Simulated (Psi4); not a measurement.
# Run report: BCl, single-point calculation

System: BCl.
Method: SCS-MP2/aug-cc-pVDZ, RHF (Psi4 1.11).

The geometry was optimised with CAM-B3LYP/6-31G**.

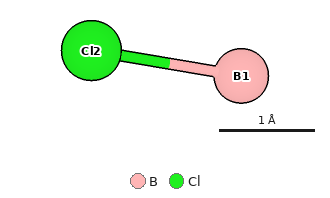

**Figure 1.** The structure as given in the input (ball-and-stick view, seen at a tilt; atoms are numbered from 1 in the order of the input). Bond lengths as drawn: B–Cl 1.73 Å.

Input file (bcl.inp):
```
memory 1.6 GB

molecule geom {
  B
  Cl 1 1.729987
}

set basis aug-cc-pVDZ
set freeze_core true

result, w = energy("scs-mp2", return_wfn=True)
print_variables()
```

Machine: 1 thread of AMD EPYC (Zen 5), 64 GiB of memory available, shared host.

Launch command:
```bash
psi4 bcl.inp bcl.out -n 1
```

What the program printed:
```
Psi4 1.11 release

   => Loading Basis Set <=

    Name: AUG-CC-PVDZ
    Role: ORBITAL
    Keyword: BASIS

         ---------------------------------------------------------
                                   SCF
                              RHF Reference
                        1 Threads,   1525 MiB Core
         ---------------------------------------------------------

  ==> Geometry <==

    Molecular point group: c2v
    Full point group: C_inf_v

    Geometry (in Angstrom), charge = 0, multiplicity = 1:

       Center              X                  Y                   Z               Mass
    ------------   -----------------  -----------------  -----------------  -----------------
         B            0.000000000000     0.000000000000    -1.315747805502    11.009305360000
         CL           0.000000000000     0.000000000000     0.414239194498    34.968852682000

  Running in c2v symmetry.

  Rotational constants: A = ************  B =      0.67270  C =      0.67270 [cm^-1]
  Rotational constants: A = ************  B =  20167.02272  C =  20167.02272 [MHz]
  Nuclear repulsion =   26.000231739862787

  Charge       = 0
  Multiplicity = 1
  Electrons    = 22
  Nalpha       = 11
  Nbeta        = 11

  ==> Algorithm <==

  SCF Algorithm Type is PK.
  DIIS enabled.
  MOM disabled.
  Fractional occupation disabled.
  Guess Type is SAD.
  Energy threshold   = 1.00e-08
  Density threshold  = 1.00e-08
  Integral threshold = 1.00e-12

  ==> Primary Basis <==

  Basis Set: AUG-CC-PVDZ
    Blend: AUG-CC-PVDZ
    Number of shells: 20
    Number of basis functions: 50
    Number of Cartesian functions: 54
    Spherical Harmonics?: true
    Max angular momentum: 2

  ==> Integral Setup <==

  Using in-core PK algorithm.
   Calculation information:
      Number of atoms:                   2
      Number of AO shells:              20
      Number of primitives:             78
      Number of atomic orbitals:        54
      Number of basis functions:        50

      Integral cutoff                 1.00e-12
      Number of threads:                 1

  Performing in-core PK
  Using 1626900 doubles for integral storage.
  We computed 22155 shell quartets total.
  Whereas there are 22155 unique shell quartets.

  ==> DiskJK: Disk-Based J/K Matrices <==

    J tasked:                  Yes
    K tasked:                  Yes
    wK tasked:                  No
    Memory [MiB]:             1144
    Schwarz Cutoff:          1E-12

  Minimum eigenvalue in the overlap matrix is 2.6197884048E-03.
  Reciprocal condition number of the overlap matrix is 6.3590833796E-04.
    Using symmetric orthogonalization.

  ==> Pre-Iterations <==

  SCF Guess: Superposition of Atomic Densities via on-the-fly atomic UHF (no occupation information).

   -------------------------
    Irrep   Nso     Nmo
   -------------------------
     A1        24      24
     A2         4       4
     B1        11      11
     B2        11      11
   -------------------------
    Total      50      50
   -------------------------

  ==> Iterations <==

                        Total Energy        Delta E     RMS |[F,P]|

   @RHF iter SAD:  -483.62129834615126   -4.83621e+02   0.00000e+00
   @RHF iter   1:  -484.13157802562512   -5.10280e-01   3.27120e-03 DIIS/ADIIS
   @RHF iter   2:  -484.13843105101927   -6.85303e-03   8.89551e-04 DIIS/ADIIS
   @RHF iter   3:  -484.13926362119872   -8.32570e-04   4.49162e-04 DIIS/ADIIS
   @RHF iter   4:  -484.13945608670707   -1.92466e-04   1.17162e-04 DIIS/ADIIS
   @RHF iter   5:  -484.13948284513316   -2.67584e-05   2.29164e-05 DIIS
   @RHF iter   6:  -484.13948376764250   -9.22509e-07   4.26331e-06 DIIS
   @RHF iter   7:  -484.13948379765850   -3.00160e-08   1.06075e-06 DIIS
   @RHF iter   8:  -484.13948379938392   -1.72543e-09   1.53556e-07 DIIS
   @RHF iter   9:  -484.13948379941553   -3.16049e-11   2.12989e-08 DIIS
   @RHF iter  10:  -484.13948379941621   -6.82121e-13   3.66013e-09 DIIS
  Energy and wave function converged.

  ==> Post-Iterations <==

    Orbital Energies [Eh]
    ---------------------

    Doubly Occupied:

       1A1  -104.876476     2A1   -10.606284     3A1    -8.072954
       1B1    -8.070658     1B2    -8.070658     4A1    -7.729827
       5A1    -1.159821     6A1    -0.669772     2B2    -0.522611
       2B1    -0.522611     7A1    -0.383279

    Virtual:

       3B1     0.040937     3B2     0.040937     8A1     0.050474
       9A1     0.074530     4B2     0.094016     4B1     0.094016
      10A1     0.132726     5B1     0.158230     5B2     0.158230
      11A1     0.218196     1A2     0.258774    12A1     0.258774
      13A1     0.290047     6B1     0.343794     6B2     0.343794
      14A1     0.409626    15A1     0.443514     2A2     0.495991
      16A1     0.495991     7B1     0.515602     7B2     0.515602
       8B1     0.613976     8B2     0.613976    17A1     0.695893
      18A1     0.965786     9B1     0.972095     9B2     0.972095
       3A2     1.037162    19A1     1.037162    20A1     1.090550
      10B1     1.157944    10B2     1.157944    21A1     1.232310
      22A1     1.385941     4A2     1.385941    11B1     1.502422
      11B2     1.502422    23A1     1.603436    24A1     1.729552

    Final Occupation by Irrep:
             A1    A2    B1    B2
    DOCC [     7,    0,    2,    2 ]
    NA   [     7,    0,    2,    2 ]
    NB   [     7,    0,    2,    2 ]

  @RHF Final Energy:  -484.13948379941621

   => Energetics <=

    Nuclear Repulsion Energy =             26.0002317398627874
    One-Electron Energy =                -718.9095256379329157
    Two-Electron Energy =                 208.7698100986538918
    Total Energy =                       -484.1394837994162117

Computation Completed

Properties will be evaluated at   0.000000,   0.000000,   0.000000 [a0]

Properties computed using the SCF density matrix

 Multipole Moments:

 ------------------------------------------------------------------------------------
     Multipole            Electronic (a.u.)      Nuclear  (a.u.)        Total (a.u.)
 ------------------------------------------------------------------------------------

 L = 1.  Multiply by 2.5417464519 to convert [e a0] to [Debye]
 Dipole X            :          0.0000000            0.0000000            0.0000000
 Dipole Y            :          0.0000000            0.0000000            0.0000000
 Dipole Z            :         -0.3689772            0.8755617            0.5065845
 Magnitude           :                                                    0.5065845

 ------------------------------------------------------------------------------------

	total time  =          1 seconds =       0.02 minutes
 MINTS: Wrapper to libmints.

   Calculation information:
      Number of threads:                 1
      Number of atoms:                   2
      Number of AO shells:              20
      Number of SO shells:              20
      Number of primitives:             78
      Number of atomic orbitals:        54
      Number of basis functions:        50

      Number of irreps:                  4
      Integral cutoff                 1.00e-12
      Number of functions per irrep: [  24    4   11   11 ]

 OEINTS: Overlap, kinetic, potential, dipole, and quadrupole integrals
         stored in file 35.

      Computing two-electron integrals...done
      Computed 182098 non-zero two-electron integrals.
        Stored in file 33.

  Module OCC Options:
  ----------------------------------------------------------------------------
  ACTIVE                        => (empty)
  BASIS_RELATIVISTIC            => (empty)
  BENCH                         => (empty)
  CACHELEVEL                    => (empty)
  CCL_ENERGY                    => (empty)
  CC_MAXITER                    => (empty)
  CC_TYPE                       => (empty)
  CEPA_OS_SCALE                 => (empty)
  CEPA_SOS_SCALE                => (empty)
  CEPA_SS_SCALE                 => (empty)
  CEPA_TYPE                     => (empty)
  CI_TYPE                       => (empty)
  CUBEPROP_BASIS_FUNCTIONS      => (empty)
  CUBEPROP_FILEPATH             => (empty)
  CUBEPROP_ISOCONTOUR_THRESHOLD => (empty)
  CUBEPROP_ORBITALS             => (empty)
  CUBEPROP_TASKS                => (empty)
  CUBIC_BASIS_TOLERANCE         => (empty)
  CUBIC_BLOCK_MAX_POINTS        => (empty)
  CUBIC_GRID_OVERAGE            => (empty)
  CUBIC_GRID_SPACING            => (empty)
  CUTOFF                        => (empty)
  DDX                           => (empty)
  DEBUG                         => (empty)
  DERTYPE                       => (empty)
  DF_BASIS_CC                   => (empty)
  DIE_IF_NOT_CONVERGED          => (empty)
  DIIS_MAX_VECS                 => (empty)
  DIIS_MIN_VECS                 => (empty)
  DKH_ORDER                     => (empty)
  DOCC                          => (empty)
  DO_DIIS                       => (empty)
  DO_LEVEL_SHIFT                => (empty)
  DO_SCS                        => (empty)
  DO_SOS                        => (empty)
  E3_SCALE                      => (empty)
  EA_POLES                      => (empty)
  EKT_EA                        => (empty)
  EKT_IP                        => (empty)
  EP_EA_POLES                   => (empty)
  EP_IP_POLES                   => (empty)
  EP_MAXITER                    => (empty)
  EXTERNAL_POTENTIAL_SYMMETRY   => (empty)
  E_CONVERGENCE                 => 1e-06           !
  FREEZE_CORE                   => TRUE            !
  FREEZE_CORE_POLICY            => (empty)
  FROZEN_DOCC                   => (empty)
  FROZEN_UOCC                   => (empty)
  INTEGRAL_PACKAGE              => (empty)
  IP_POLES                      => (empty)
  LEVEL_SHIFT                   => (empty)
  LITERAL_CFOUR                 => (empty)
  LS_THC_BASIS_TOLERANCE        => (empty)
  LS_THC_DF                     => (empty)
  LS_THC_PRUNING_SCHEME         => (empty)
  LS_THC_RADIAL_POINTS          => (empty)
  LS_THC_SPHERICAL_POINTS       => (empty)
  LS_THC_S_EPSILON              => (empty)
  LS_THC_WEIGHTS_TOLERANCE      => (empty)
  MAT_NUM_COLUMN_PRINT          => (empty)
  MAX_MOGRAD_CONVERGENCE        => (empty)
  MAX_RADIAL_MOMENT             => (empty)
  MBIS_D_CONVERGENCE            => (empty)
  MBIS_MAXITER                  => (empty)
  MBIS_PRUNING_SCHEME           => (empty)
  MBIS_RADIAL_POINTS            => (empty)
  MBIS_SPHERICAL_POINTS         => (empty)
  MOGRAD_DAMPING                => (empty)
  MOLDEN_WITH_VIRTUAL           => (empty)
  MO_MAXITER                    => (empty)
  MO_READ                       => (empty)
  MO_STEP_MAX                   => (empty)
  MO_WRITE                      => (empty)
  MP2_OS_SCALE                  => (empty)
  MP2_SOS_SCALE                 => (empty)
  MP2_SOS_SCALE2                => (empty)
  MP2_SS_SCALE                  => (empty)
  MP2_TYPE                      => (empty)
  MP_TYPE                       => (empty)
  NAT_ORBS                      => (empty)
  NUM_FROZEN_DOCC               => (empty)
  NUM_FROZEN_UOCC               => (empty)
  NUM_GPUS                      => (empty)
  OCC_ORBS_PRINT                => (empty)
  OEPROP                        => (empty)
  OPT_METHOD                    => (empty)
  ORBITAL_OPTIMIZER_PACKAGE     => (empty)
  ORB_OPT                       => FALSE           !
  ORB_RESP_SOLVER               => (empty)
  ORTH_TYPE                     => (empty)
  OS_SCALE                      => (empty)
  PARENT_SYMMETRY               => (empty)
  PCG_BETA_TYPE                 => (empty)
  PCG_CONVERGENCE               => (empty)
  PCG_MAXITER                   => (empty)
  PCM                           => (empty)
  PE                            => (empty)
  PRINT                         => (empty)
  PRINT_NOONS                   => (empty)
  PROPERTIES                    => (empty)
  PROPERTIES_ORIGIN             => (empty)
  PUREAM                        => (empty)
  QC_MODULE                     => (empty)
  RAS1                          => (empty)
  RAS2                          => (empty)
  RAS3                          => (empty)
  RAS4                          => (empty)
  RELATIVISTIC                  => (empty)
  RELAXED                       => (empty)
  REMP_A                        => (empty)
  RESTRICTED_DOCC               => (empty)
  RESTRICTED_UOCC               => (empty)
  RMS_MOGRAD_CONVERGENCE        => (empty)
  R_CONVERGENCE                 => (empty)
  SCF_TYPE                      => (empty)
  SCREENING                     => (empty)
  SCS_TYPE                      => (empty)
  SOCC                          => (empty)
  SOS_TYPE                      => (empty)
  SPIN_SCALE_TYPE               => SCS             !
  SS_SCALE                      => (empty)
  SYMMETRIZE                    => (empty)
  TPDM_ABCD_TYPE                => (empty)
  WFN                           => (empty)
  WFN_TYPE                      => OMP2            !
  WRITER_FILE_LABEL             => (empty)
  ZORA_BASIS_TOLERANCE          => (empty)
  ZORA_NR_DEBUG                 => (empty)
  ZORA_PRUNING_SCHEME           => (empty)
  ZORA_RADIAL_POINTS            => (empty)
  ZORA_SPHERICAL_POINTS         => (empty)

 ==============================================================================
 ==============================================================================
 ==============================================================================

                             MP2

 ==============================================================================
 ==============================================================================
 ==============================================================================

	MO spaces per irreps...

	IRREP   FC    OCC   VIR  FV
	==============================
	  A1     4     3    17    0
	  A2     0     0     4    0
	  B1     1     1     9    0
	  B2     1     1     9    0
	==============================

	Memory is   1600 MB
	Cost of iabc is      0 MB
	Cost of abcd is      0 MB
	Switching to the incore algorithm for iabc..
	Switching to the incore algorithm for abcd..

	Computing MP2 energy using SCF MOs (Canonical MP2)...
	==============================================================================
	Nuclear Repulsion Energy (a.u.)    :    26.00023173986279
	SCF Energy (a.u.)                  :  -484.13948379941621
	REF Energy (a.u.)                  :  -484.13948379941621
	Alpha-Alpha Contribution (a.u.)    :    -0.02567149987380
	Alpha-Beta Contribution (a.u.)     :    -0.15621697764906
	Beta-Beta Contribution (a.u.)      :    -0.02567149987380
	Scaled_SS Correlation Energy (a.u.):    -0.01711433324920
	Scaled_OS Correlation Energy (a.u.):    -0.18746037317887
	SCS-MP2 Total Energy (a.u.)        :  -484.34405850584426
	SOS-MP2 Total Energy (a.u.)        :  -484.32694417259506
	SCSN-MP2 Total Energy (a.u.)       :  -484.22984747897203
	SCS-MP2-VDW Total Energy (a.u.)    :  -484.36511303068085
	SOS-PI-MP2 Total Energy (a.u.)     :  -484.35818756812489
	MP2 Correlation Energy (a.u.)      :    -0.20755997739666
	MP2 Total Energy (a.u.)            :  -484.34704377681288
	==============================================================================

	total time  =          0 seconds =       0.00 minutes

  Variable Map:
  ----------------------------------------------------------------------------
  "CURRENT CORRELATION ENERGY"           =>      -0.204574706428
  "CURRENT ENERGY"                       =>    -484.344058505844
  "CURRENT REFERENCE ENERGY"             =>    -484.139483799416
  "DD SOLVATION ENERGY"                  =>       0.000000000000
  "HF KINETIC ENERGY"                    =>     484.161977732487
  "HF POTENTIAL ENERGY"                  =>    -968.301461531903
  "HF TOTAL ENERGY"                      =>    -484.139483799416
  "HF VIRIAL RATIO"                      =>       1.999953540480
  "MP2 CORRELATION ENERGY"               =>      -0.207559977397
  "MP2 DOUBLES ENERGY"                   =>      -0.207559977397
  "MP2 OPPOSITE-SPIN CORRELATION ENERGY" =>      -0.156216977649
  "MP2 SAME-SPIN CORRELATION ENERGY"     =>      -0.051342999748
  "MP2 SINGLES ENERGY"                   =>       0.000000000000
  "MP2 TOTAL ENERGY"                     =>    -484.347043776813
  "NUCLEAR REPULSION ENERGY"             =>      26.000231739863
  "ONE-ELECTRON ENERGY"                  =>    -718.909525637933
  "PCM POLARIZATION ENERGY"              =>       0.000000000000
  "PE ENERGY"                            =>       0.000000000000
  "SCF ITERATION ENERGY"                 =>    -484.139483799416
  "SCF ITERATIONS"                       =>      10.000000000000
  "SCF TOTAL ENERGY"                     =>    -484.139483799416
  "SCS(N)-MP2 CORRELATION ENERGY"        =>      -0.090363679556
  "SCS(N)-MP2 TOTAL ENERGY"              =>    -484.229847478972
  "SCS-MP2 CORRELATION ENERGY"           =>      -0.204574706428
  "SCS-MP2 TOTAL ENERGY"                 =>    -484.344058505844
  "SCS-MP2-VDW CORRELATION ENERGY"       =>      -0.225629231265
  "SCS-MP2-VDW TOTAL ENERGY"             =>    -484.365113030681
  "SOS-MP2 CORRELATION ENERGY"           =>      -0.187460373179
  "SOS-MP2 TOTAL ENERGY"                 =>    -484.326944172595
  "SOS-PI-MP2 CORRELATION ENERGY"        =>      -0.218703768709
  "SOS-PI-MP2 TOTAL ENERGY"              =>    -484.358187568125
  "TWO-ELECTRON ENERGY"                  =>     208.769810098654

  Array Variable Map:
  ----------------------------------------------------------------------------
  "CURRENT DIPOLE"                       =>       0.000000000000 ... 0.506584486573 1 by 3
  "SCF DIPOLE"                           =>       0.000000000000 ... 0.506584486573 1 by 3
  "SCF TOTAL ENERGIES"                   =>    -483.621298346151 ... -484.139483799416 1 by 11

    Psi4 run time: 0:00:01.05
```

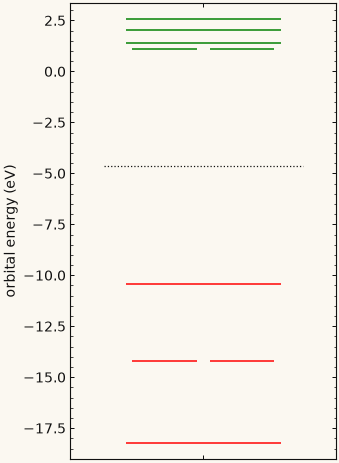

**Figure 2.** Orbital energies near the frontier (SCF reference); the dotted line parts filled from empty levels, and levels within 0.02 eV of each other stand side by side. Highest filled −10.43 eV, lowest empty 1.11 eV, 11.54 eV apart.

Results in brief:

```csv
quantity,value
outcome,converged
total energy,−484.344059 hartree
SCF energy,−484.139484 hartree
MP2 energy,−484.347044 hartree
correlation energy,−0.204575 hartree
basis functions,50
HOMO of the SCF reference,−10.43 eV
LUMO of the SCF reference,1.11 eV
wall time,1.8 s
peak memory,0.29 GiB
```
